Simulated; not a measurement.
Atomic calculation for Ag⁵⁺

- system: the silver ion Ag⁵⁺ in the configuration [Ar] 3d10 4s2 4p4 4d6 5p2 (4p1/2: 2, 4p3/2: 2, 4d3/2: 4, 4d5/2: 2, 5p1/2: 2).
- method: Dirac Kohn-Sham, PBE, spin-unpolarised, spherical densities, finite nucleus (the in-house radial solver)

Input:
```
Z 47
configuration [Ar] 3d10 4s2 4p4 4d6 5p2 5s0 4f0
relativity Dirac
functional pbe,pbe
spin unpolarised
j_filling energy
nucleus finite rms 4.5454 fm
c 137.035999084
```

Energies in input and log are in hartree, lengths in bohr (the nuclear radius in fm).

Hardware: 1 CPU thread, shared host.

The program's output:
```
1s1/2   1   2.0000        -934.04830907
2s1/2   1   2.0000        -140.65909355
2p1/2   1   2.0000        -130.98542154
2p3/2   1   4.0000        -124.54041200
3s1/2   1   2.0000         -28.75567055
3p1/2   1   2.0000         -24.90680840
3p3/2   1   4.0000         -23.76637847
3d3/2   1   4.0000         -16.95611498
3d5/2   1   6.0000         -16.72603876
4s1/2   1   2.0000          -6.85102691
4p1/2   1   2.0000          -5.58742915
4p3/2   1   2.0000          -5.37512033
4d3/2   1   4.0000          -3.35753507
4d5/2   1   2.0000          -3.32500496
5p1/2   1   2.0000          -1.89788021
5p3/2   1   0.0000          -1.85486252
5s1/2   1   0.0000          -2.26727233
4f5/2   1   0.0000          -1.38238190
4f7/2   1   0.0000          -1.38078539
Etot -5303.753347483537
Ekin 5551.5238878307955
Encl -12718.069560709497
Eh 2008.4209198270448
Exc -145.6285944318803
err 2.645447502195995e-09
it 14
```

Slater integrals of the outer shells (hartree):

```tsv
integral	value
F0(5p1/2,5p1/2)	0.4164
F2(5p1/2,5p1/2)	0.2269
F0(5p1/2,4d5/2)	0.5055
F2(5p1/2,4d5/2)	0.1708
G1(5p1/2,4d5/2)	0.0589
G3(5p1/2,4d5/2)	0.0556
F0(5p1/2,4d3/2)	0.5062
F2(5p1/2,4d3/2)	0.1697
G1(5p1/2,4d3/2)	0.0577
G3(5p1/2,4d3/2)	0.0548
F0(5p1/2,4p3/2)	0.5169
F2(5p1/2,4p3/2)	0.1513
G0(5p1/2,4p3/2)	0.0286
G2(5p1/2,4p3/2)	0.0412
F0(5p1/2,5s1/2)	0.4346
G1(5p1/2,5s1/2)	0.2969
F0(4d5/2,4d5/2)	0.8191
F2(4d5/2,4d5/2)	0.4199
F4(4d5/2,4d5/2)	0.2801
F0(4d5/2,4d3/2)	0.8223
```

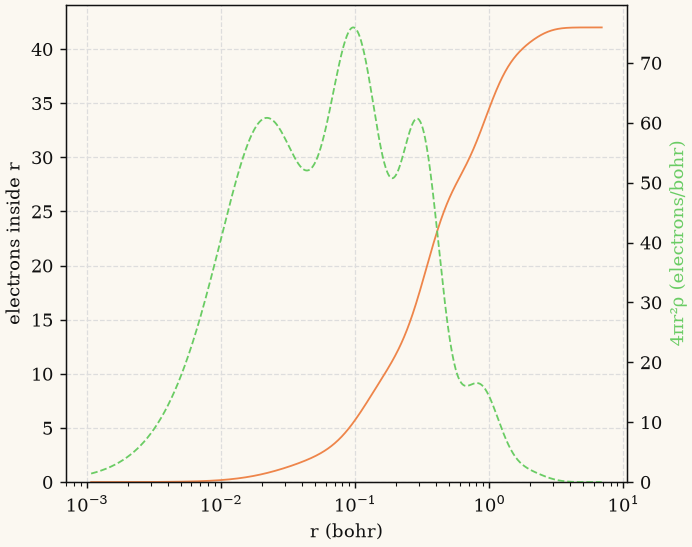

*The number of electrons inside radius r (solid) and the radial density 4πr²ρ (dashed).*

The count levels off at 42 electrons. Half of them lie within 0.362 bohr, 90 % within 1.30 bohr and 99 % within 2.70 bohr. The radial density has minima at 0.0435, 0.188 and 0.671 bohr, where the count stands at 2.0, 11.2 and 29.3; these part the shells that the density resolves.

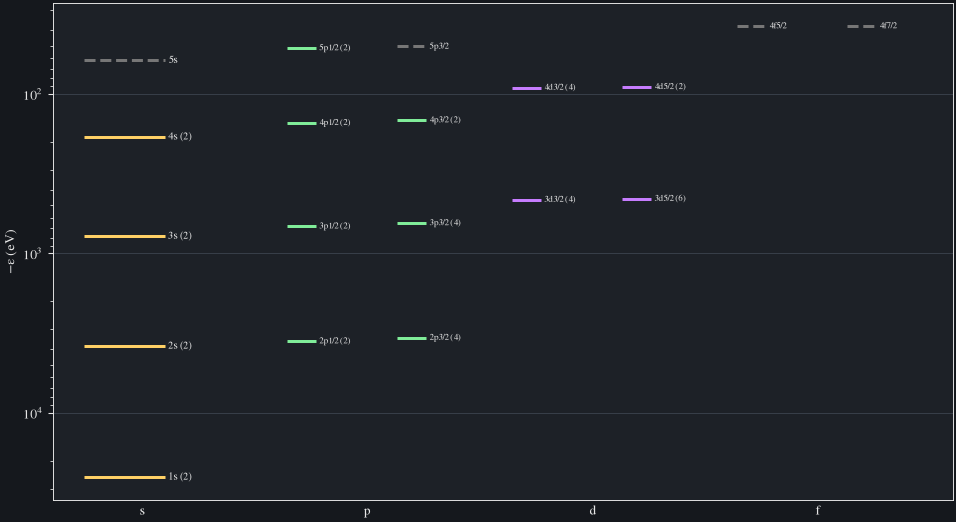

*The occupied levels and a few empty ones, on a logarithmic scale of binding energy, are drawn (occupations in brackets, the lower j at the left of each column, empty levels dashed).*

The highest occupied level is 5p1/2 at −51.6 eV. The highest 5 occupied levels, from the top down, are 5p1/2 (−51.6 eV), 4d5/2 (−90.5 eV), 4d3/2 (−91.4 eV), 4p3/2 (−146.3 eV), 4p1/2 (−152.0 eV). The lowest empty level drawn is 5s at −61.7 eV, below the highest occupied one, so this filling isn't the aufbau one. Spin-orbit splittings: 4f 0.0434 eV, 5p 1.17 eV, 4d 0.885 eV, 4p 5.78 eV. The order isn't aufbau: the empty 5s level lies under the highest occupied one.

Results in brief:

- outcome: converged
- total energy: −5303.7533 hartree
- kinetic energy: 5551.5239 hartree
- electron–nucleus energy: −12718.0696 hartree
- Hartree energy: 2008.4209 hartree
- exchange–correlation energy: −145.628594 hartree
- radius at density 0.001 e/bohr³: 3.55 bohr
- SCF iterations: 14

The run behind this took 0.11 s (wall time) on one thread (processor not recorded).
